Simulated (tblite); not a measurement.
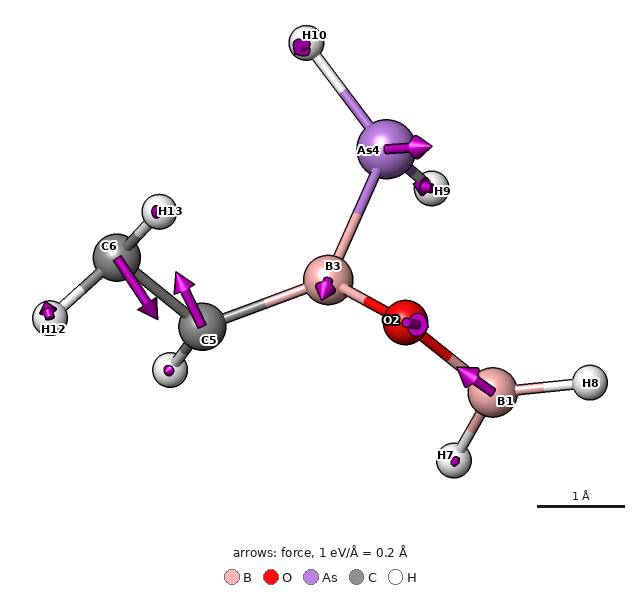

Starting geometry of C2H7AsB2O (charge −1, multiplicity 2) with the computed forces as purple arrows. A ball-and-stick model, seen from a free direction.

These are results of GFN2-xTB geometry optimisation, gas phase (tblite 0.8.0), not measurements. 

> What follows when this structure is relaxed?

It isn't relaxed: the largest force vector, on a C atom, is 4.38 eV/Å. The final displacements have little in common with the starting forces (cosine between the two patterns 0.25). Over 140 geometry steps the energy falls by 3.496 eV. An H atom moves most after the best rigid fit: 2.32 Å. Largest moves by element: H 2.32 Å, C 0.92 Å, O 0.64 Å, As 0.33 Å, B 0.22 Å. Among the contacts that change: B–O 1.481 → 1.312 Å, C–C 1.485 → 1.368 Å, B–O 1.452 → 1.390 Å, B–C 1.562 → 1.515 Å. Among the angles between lasting bonds that change: B–O–B 105.7° → 134.7°, H–As–H 114.6° → 87.3°, B–As–H 114.4° → 95.7°. Among other motions, groups turn about B–O by about 70°, B–O by about 45°.

The GFN2-xTB geometry optimisation behind this (13 atoms in its input) needed 0.72 s on one thread of Intel Xeon Platinum 8488C, with a peak memory of 0.18 GiB. The host was shared with other jobs.
